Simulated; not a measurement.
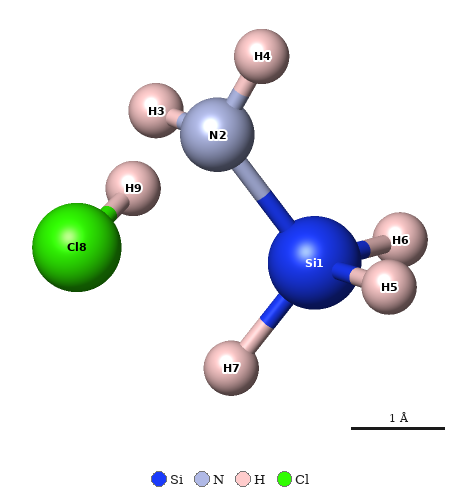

The input geometry (ball-and-stick view, seen at a tilt; atoms are numbered from 1 in the order of the input). Bond lengths as drawn: Cl–H 1.36 Å, H–N 1.03 Å, H–Si 1.50 to 1.51 Å and N–Si 1.79 Å.

## Run report: SiNH6Cl, nudged elastic band

System: SiNH6Cl.
Method: RKS revPBE-D4/def2-SVP.

It belongs to a series of runs on one base structure; here: band between the two ends. Figures and captions count atoms from 1; the log counts them from 0 in places.

## Input
```yaml
crystal:
  periodic: [false, false, false]
  atoms:
    - { symbol: Si, position_ang: [-0.122447, 0.237571, 0.087255] }
    - { symbol: "N", position_ang: [0.091357, -0.113986, 1.827276] }
    - { symbol: H, position_ang: [-0.773619, -0.284644, 2.354551] }
    - { symbol: H, position_ang: [0.656726, 0.56553, 2.350602] }
    - { symbol: H, position_ang: [1.252243, 0.35565, -0.495523] }
    - { symbol: H, position_ang: [-0.884539, 1.511905, -0.176778] }
    - { symbol: H, position_ang: [-0.880683, -0.917611, -0.490625] }
    - { symbol: Cl, position_ang: [1.6501, -2.736784, 1.560295] }
    - { symbol: H, position_ang: [0.968065, -1.58753, 1.796246] }
basis:
  gaussian: { orbitals: def2-SVP }
hamiltonian:
  xc: revpbe
  dispersion: d4
neb:
  order_check: false
  images: 5
  f_tol: 0.05
  max_iterations: 60
  final_atoms:
    - { symbol: Si, position_ang: [0.44910326, -0.16119532, -0.29964246] }
    - { symbol: "N", position_ang: [-0.20312255, -0.4205231, 2.32195478] }
    - { symbol: H, position_ang: [-1.11845533, -0.09343601, 2.66135602] }
    - { symbol: H, position_ang: [0.50695113, 0.05677881, 2.8937966] }
    - { symbol: H, position_ang: [0.82866304, -0.02578932, -1.75884008] }
    - { symbol: H, position_ang: [0.28939649, 1.23854488, 0.21086829] }
    - { symbol: H, position_ang: [-0.7955961, -0.99528246, -0.27865247] }
    - { symbol: Cl, position_ang: [2.13682236, -1.15338946, 0.4869602] }
    - { symbol: H, position_ang: [-0.13655929, -1.41560703, 2.57549812] }
  initial_path:
    images:
      - { positions_ang: [[-0.122447, 0.237571, 0.087255], [0.091357, -0.113986, 1.827276], [-0.773619, -0.284644, 2.354551], [0.656726, 0.56553, 2.350602], [1.252243, 0.35565, -0.495523], [-0.884539, 1.511905, -0.176778], [-0.880683, -0.917611, -0.490625], [1.6501, -2.736784, 1.560295], [0.968065, -1.58753, 1.796246]] }
      - { positions_ang: [[-0.08535967, 0.16654737, 0.06189466], [0.06418525, -0.08688229, 1.9449569], [-0.80260069, -0.2972985, 2.47347496], [0.73465691, 0.45346298, 2.47003358], [1.28843558, 0.25203108, -0.49300949], [-0.82626848, 1.41611723, -0.2634571], [-0.81958261, -0.99753929, -0.49365627], [1.52488036, -2.46252184, 1.27823608], [0.87885635, -1.41381573, 1.83482568]] }
      - { positions_ang: [[-0.04827233, 0.09552375, 0.03653431], [0.03701351, -0.05977859, 2.0626378], [-0.83158239, -0.30995299, 2.59239892], [0.81258783, 0.34139595, 2.58946517], [1.32462815, 0.14841216, -0.49049599], [-0.76799797, 1.32032946, -0.35013619], [-0.75848222, -1.07746759, -0.49668755], [1.39966072, -2.18825968, 0.99617715], [0.78964771, -1.24010147, 1.87340537]] }
      - { positions_ang: [[-0.011185, 0.02450012, 0.01117397], [0.00984176, -0.03267488, 2.18031871], [-0.86056408, -0.32260749, 2.71132288], [0.89051874, 0.22932893, 2.70889675], [1.36082073, 0.04479325, -0.48798248], [-0.70972745, 1.22454168, -0.43681529], [-0.69738183, -1.15739588, -0.49971882], [1.27444108, -1.91399752, 0.71411823], [0.70043906, -1.0663872, 1.91198505]] }
      - { positions_ang: [[0.14224442, -0.03739836, -0.09243151], [-0.06114634, -0.16195762, 2.22753073], [-0.94652783, -0.246217, 2.69466726], [0.76266287, 0.17181222, 2.77053003], [1.18343483, 0.02126572, -0.91160168], [-0.37668614, 1.22920942, -0.22092076], [-0.73011992, -1.10335807, -0.42603004], [1.5619015, -1.6604615, 0.63839889], [0.42143961, -1.18279381, 2.13315608]] }
      - { positions_ang: [[0.29567384, -0.09929684, -0.19603699], [-0.13213444, -0.29124036, 2.27474276], [-1.03249158, -0.16982651, 2.67801164], [0.634807, 0.11429552, 2.83216332], [1.00604894, -0.0022618, -1.33522088], [-0.04364483, 1.23387715, -0.00502623], [-0.76285801, -1.04932026, -0.35234126], [1.84936193, -1.40692548, 0.56267954], [0.14244016, -1.29920042, 2.3543271]] }
      - { positions_ang: [[0.44910326, -0.16119532, -0.29964246], [-0.20312255, -0.4205231, 2.32195478], [-1.11845533, -0.09343601, 2.66135602], [0.50695113, 0.05677881, 2.8937966], [0.82866304, -0.02578932, -1.75884008], [0.28939649, 1.23854488, 0.21086829], [-0.7955961, -0.99528246, -0.27865247], [2.13682236, -1.15338946, 0.4869602], [-0.13655929, -1.41560703, 2.57549812]] }
```

Command:
```bash
dft run input.yaml --threads 1 --pin off --max-ram 2048MiB --backend cpu --events-out ev --progress --plain --runs-dir out
```

## What the program printed
```
Engine: dft, aarch64-unknown-linux-gnu
Functional definition: revPBE
  parameter kappa = 1.245
  parameter beta = 0.06672455060314922
  exchange = pbe_x(kappa = kappa, mu = beta*pi^2/3)
  correlation = pbe_c(beta = beta)
911 factors; their error is unknown
mean field evaluation 1: about -21970.8563 eV, gradient 5.4e1 eV
mean field evaluation 2: about -21953.8848 eV, gradient 9.6e1 eV
mean field evaluation 4: about -21976.7077 eV, gradient 3.7e0 eV
mean field evaluation 8: about -21976.7420 eV, gradient 3.1e-2 eV
mean field evaluation 16: about -21976.6830 eV, gradient 1.4e-5 eV
mean field -21976.68295728 eV, -807.6282023492 hartree, gradient 1.4e-5 eV, S^2 0.000000; 0 other end points of the search recorded, 0 dependent functions left out
the calculation of the forces begins
reference -21976.68299792 eV, -807.6282038429 hartree; 22, 22 occupied and 58, 58 virtual orbitals, 911 factors
911 factors; their error is unknown
mean field evaluation 32: about -21976.9877 eV, gradient 9.5e-5 eV
mean field -21976.98770097 eV, -807.6394014732 hartree, gradient 1.6e-5 eV, S^2 0.000000; 0 other end points of the search recorded, 0 dependent functions left out
[... from here on the field's lines of each further geometry are left out, up to the last ...]
NEB iter   1: max|band force component| = 3.326e0 eV/Å  barrier→ = 2.1506 eV  barrier← = 2.4700 eV  Δτ_max = 0.1983 Å  (177 SCF iters)
NEB iter   2: max|band force component| = 1.716e0 eV/Å  barrier→ = 1.1610 eV  barrier← = 1.4804 eV  Δτ_max = 0.1984 Å  (134 SCF iters)
NEB iter   3: max|band force component| = 1.270e0 eV/Å  barrier→ = 0.6762 eV  barrier← = 0.9956 eV  Δτ_max = 0.2000 Å  (143 SCF iters)
NEB iter   4: max|band force component| = 1.334e0 eV/Å  barrier→ = 0.4858 eV  barrier← = 0.8051 eV  Δτ_max = 0.1001 Å  (133 SCF iters)
NEB iter   5: max|band force component| = 5.370e-1 eV/Å  barrier→ = 0.4662 eV  barrier← = 0.7856 eV  CI = image 2  Δτ_max = 0.1123 Å  (131 SCF iters)
NEB iter   6: max|band force component| = 4.179e-1 eV/Å  barrier→ = 0.3615 eV  barrier← = 0.6809 eV  CI = image 2  Δτ_max = 0.0866 Å  (134 SCF iters)
NEB iter   7: max|band force component| = 7.303e-1 eV/Å  barrier→ = 0.3500 eV  barrier← = 0.6693 eV  CI = image 2  Δτ_max = 0.0427 Å  (132 SCF iters)
NEB iter   8: max|band force component| = 5.903e-1 eV/Å  barrier→ = 0.3430 eV  barrier← = 0.6624 eV  CI = image 2  Δτ_max = 0.0849 Å  (137 SCF iters)
NEB iter   9: max|band force component| = 2.924e-1 eV/Å  barrier→ = 0.3181 eV  barrier← = 0.6375 eV  CI = image 2  Δτ_max = 0.0552 Å  (133 SCF iters)
NEB iter  10: max|band force component| = 1.644e-1 eV/Å  barrier→ = 0.3152 eV  barrier← = 0.6346 eV  CI = image 2  Δτ_max = 0.0365 Å  (136 SCF iters)
NEB iter  11: max|band force component| = 1.147e-1 eV/Å  barrier→ = 0.3132 eV  barrier← = 0.6326 eV  CI = image 2  Δτ_max = 0.0188 Å  (137 SCF iters)
NEB iter  12: max|band force component| = 8.131e-2 eV/Å  barrier→ = 0.3119 eV  barrier← = 0.6313 eV  CI = image 2  Δτ_max = 0.0140 Å  (131 SCF iters)
the calculation of the forces begins
reference -21976.84177611 eV, -807.6340388335 hartree; 22, 22 occupied and 58, 58 virtual orbitals, 911 factors
911 factors; their error is unknown
mean field -21976.30727421 eV, -807.6143962511 hartree, gradient 9.5e-6 eV, S^2 0.000000; 1 other end points of the search recorded, 0 dependent functions left out
the calculation of the forces begins
reference -21976.30731313 eV, -807.6143976816 hartree; 22, 22 occupied and 58, 58 virtual orbitals, 911 factors
NEB iter  13: max|band force component| = 3.683e-2 eV/Å  barrier→ = 0.3117 eV  barrier← = 0.6311 eV  CI = image 2  Δτ_max = 0.0000 Å  (262 SCF iters)
```

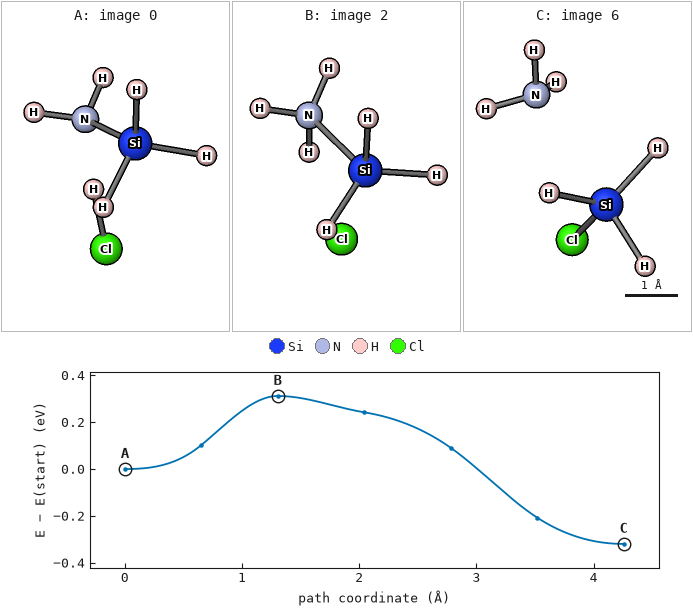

Images of the last band (counted from 0; ball-and-stick, seen at a tilt) above the energy along the path; the line is a cubic interpolation that uses the forces. The highest image is number 2, 0.312 eV above the start and 0.631 eV above the end (the climbing image); the end lies 0.319 eV below the start. The path is 4.26 Å long. The band converged in 13 iterations.

```
Total energy: -21976.82386301 eV, -807.6333805394 hartree
Atom 0 at     0.068940    -0.082481     0.079747 Å, force    -0.005494     0.006095    -0.020746 eV/Å
Atom 1 at     0.115243    -0.179489     1.990971 Å, force     0.021633     0.005543     0.021318 eV/Å
Atom 2 at    -0.812365    -0.197518     2.441261 Å, force     0.003448    -0.001151    -0.000847 eV/Å
Atom 3 at     0.673841     0.572325     2.422010 Å, force    -0.021915     0.015774     0.001952 eV/Å
Atom 4 at     1.395872     0.276857    -0.495136 Å, force    -0.003206    -0.005337    -0.006790 eV/Å
Atom 5 at    -0.734119     1.214327     0.022960 Å, force     0.008233    -0.005568     0.003931 eV/Å
Atom 6 at    -0.834907    -1.104530    -0.519320 Å, force     0.002701     0.005120     0.003633 eV/Å
Atom 7 at     1.430539    -2.320955     0.837473 Å, force    -0.001233     0.007121     0.003619 eV/Å
Atom 8 at     0.654158    -1.148436     2.033334 Å, force    -0.004167    -0.027598    -0.006070 eV/Å
Dipole moment:    -0.544149     0.901867     0.603687 e Å
this run last wrote the band of iteration 13 to [file]
```

## The last band as extended XYZ (Å, eV, eV/Å)
```
9
Properties=species:S:1:pos:R:3:forces:R:3 image=0 energy=-21977.13551
Si   -0.1224    0.2376    0.0873    0.0060  -0.0142   0.0009
N     0.0914   -0.1140    1.8273   -0.0021   0.0042  -0.0163
H    -0.7736   -0.2846    2.3546   -0.0020  -0.0014   0.0085
H     0.6567    0.5655    2.3506    0.0021   0.0030   0.0090
H     1.2522    0.3557   -0.4955    0.0002   0.0041   0.0002
H    -0.8845    1.5119   -0.1768   -0.0006   0.0036  -0.0006
H    -0.8807   -0.9176   -0.4906   -0.0032   0.0010  -0.0002
Cl    1.6501   -2.7368    1.5603   -0.0001   0.0012   0.0006
H     0.9681   -1.5875    1.7962   -0.0005  -0.0016  -0.0022
9
Properties=species:S:1:pos:R:3:forces:R:3 image=1 energy=-21977.03350
Si   -0.0434    0.1039    0.1212   -0.0822   0.1403   0.0339
N     0.0837   -0.1173    1.9196   -0.0208   0.0407  -0.0468
H    -0.8151   -0.1857    2.4150    0.0069  -0.0061  -0.0149
H     0.6593    0.5875    2.3989   -0.0138   0.0062  -0.0155
H     1.3415    0.2590   -0.4223   -0.0431  -0.0049   0.0487
H    -0.8208    1.3631   -0.1312   -0.0638   0.1120  -0.0978
H    -0.7962   -1.0601   -0.4414    0.0213   0.0388   0.0564
Cl    1.5129   -2.4928    1.1471    0.0565  -0.1169   0.2053
H     0.8354   -1.4275    1.8064    0.1389  -0.2100  -0.1693
9
Properties=species:S:1:pos:R:3:forces:R:3 image=2 energy=-21976.82382
Si    0.0689   -0.0825    0.0797   -0.0055   0.0061  -0.0207
N     0.1152   -0.1795    1.9910    0.0216   0.0055   0.0213
H    -0.8124   -0.1975    2.4413    0.0034  -0.0012  -0.0008
H     0.6738    0.5723    2.4220   -0.0219   0.0158   0.0020
H     1.3959    0.2769   -0.4951   -0.0032  -0.0053  -0.0068
H    -0.7341    1.2143    0.0230    0.0082  -0.0056   0.0039
H    -0.8349   -1.1045   -0.5193    0.0027   0.0051   0.0036
Cl    1.4305   -2.3210    0.8375   -0.0012   0.0071   0.0036
H     0.6542   -1.1484    2.0333   -0.0042  -0.0276  -0.0061
9
Properties=species:S:1:pos:R:3:forces:R:3 image=3 energy=-21976.89335
Si    0.2017   -0.2290    0.0463    0.0153  -0.0103  -0.0110
N     0.0799   -0.2341    2.0829    0.0057  -0.0161   0.0479
H    -0.8816   -0.0939    2.4289   -0.0088   0.0207  -0.0108
H     0.6680    0.5107    2.4858   -0.0107   0.0043  -0.0017
H     1.3177    0.2829   -0.8254   -0.0083  -0.0062  -0.0410
H    -0.5726    1.1044    0.1819    0.0267  -0.0147   0.0170
H    -0.8749   -1.0914   -0.5438   -0.0054  -0.0008  -0.0058
Cl    1.5513   -2.0667    0.5861    0.0109   0.0346  -0.0266
H     0.4678   -1.1527    2.3706   -0.0255  -0.0115   0.0321
9
Properties=species:S:1:pos:R:3:forces:R:3 image=4 energy=-21977.04426
Si    0.2927   -0.2271   -0.0232    0.0470   0.0019  -0.0338
N    -0.0149   -0.3126    2.1447   -0.0404  -0.0489   0.0323
H    -0.9806   -0.1206    2.4452   -0.0398   0.0058   0.0130
H     0.5896    0.4089    2.5635   -0.0343  -0.0374   0.0326
H     1.1505    0.1662   -1.2051   -0.0814  -0.0688  -0.1921
H    -0.2824    1.1629    0.2662    0.1477   0.0349   0.0367
H    -0.8874   -1.0556   -0.4438   -0.0212   0.0153   0.0529
Cl    1.7845   -1.7668    0.5683    0.1019   0.1285  -0.0017
H     0.3051   -1.2252    2.4974   -0.0796  -0.0313   0.0600
9
Properties=species:S:1:pos:R:3:forces:R:3 image=5 energy=-21977.34248
Si    0.3608   -0.2037   -0.1414    0.0373   0.0047  -0.0587
N    -0.1099   -0.3888    2.2126   -0.0411  -0.0284   0.0288
H    -1.0667   -0.1707    2.5201   -0.0381  -0.0068   0.0366
H     0.5188    0.2936    2.6588   -0.0355  -0.0428   0.0379
H     0.9424    0.0556   -1.5141   -0.0950  -0.0731  -0.1520
H     0.0697    1.2060    0.3117    0.1721   0.0174   0.0161
H    -0.8898   -1.0090   -0.3492   -0.0065   0.0145   0.0526
Cl    1.9759   -1.4403    0.5386    0.0813   0.1465  -0.0045
H     0.1558   -1.3124    2.5763   -0.0744  -0.0319   0.0433
9
Properties=species:S:1:pos:R:3:forces:R:3 image=6 energy=-21977.45489
Si    0.4491   -0.1612   -0.2996   -0.0037   0.0002   0.0086
N    -0.2031   -0.4205    2.3220    0.0023   0.0006  -0.0115
H    -1.1185   -0.0934    2.6614   -0.0016   0.0011   0.0058
H     0.5070    0.0568    2.8938    0.0013  -0.0003   0.0006
H     0.8287   -0.0258   -1.7588    0.0000  -0.0004   0.0011
H     0.2894    1.2385    0.2109    0.0019  -0.0005  -0.0025
H    -0.7956   -0.9953   -0.2787    0.0022  -0.0013  -0.0023
Cl    2.1368   -1.1534    0.4870   -0.0009   0.0018  -0.0003
H    -0.1366   -1.4156    2.5755   -0.0015  -0.0014   0.0004
```

## Key numbers

```csv
quantity,value
outcome,converged
"highest image above the start",0.312 eV
"highest image above the end",0.631 eV
hardware,"1 thread of Arm Neoverse V2, 24 GiB of memory available, shared host"
wall time,1.9 min
peak memory,0.11 GiB
```

## Remarks

Whether the highest image is a saddle point, and of what order, was not checked.
